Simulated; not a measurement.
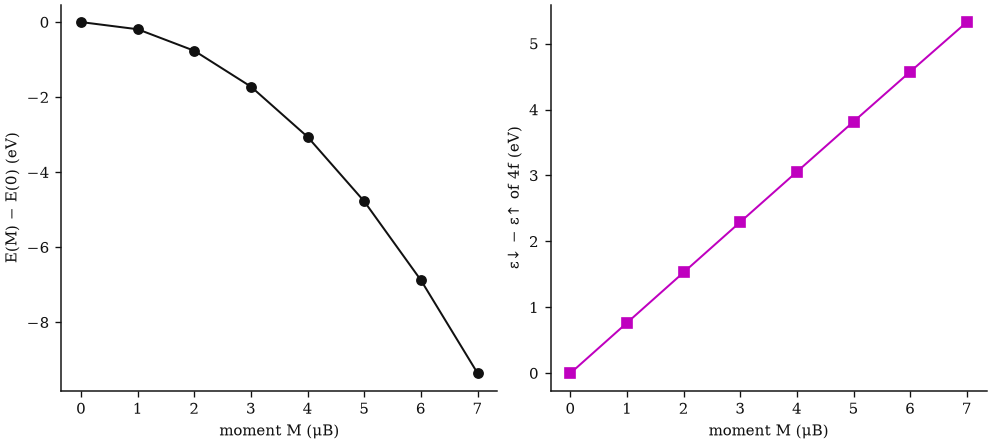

For Gd in [Xe] 4f7 5d1 6s2, the spin moment of the 4f shell is fixed at a series of values. Theory: scalar-relativistic Kohn-Sham, PBE, spin-polarised, spherical densities, finite nucleus (computed with the in-house radial solver). The plot shows the energy and the exchange splitting.

> What is the spin-polarisation energy, and which exchange integral follows?

The energy falls with the moment, to −9.36 eV at M = 7 μB, the largest moment run, in line with Hund's first rule (at fractional spins the functional's fractional-spin error adds to the fall). A fit E = −I M²/4 gives an exchange integral I of about 0.76 eV, and the exchange splitting grows nearly in proportion to M, to 5.33 eV (0.76 eV per μB).

Timing: 8 timed runs behind this took 0.46 to 0.62 s of wall time each (median 0.49 s), on one thread (processor not recorded).
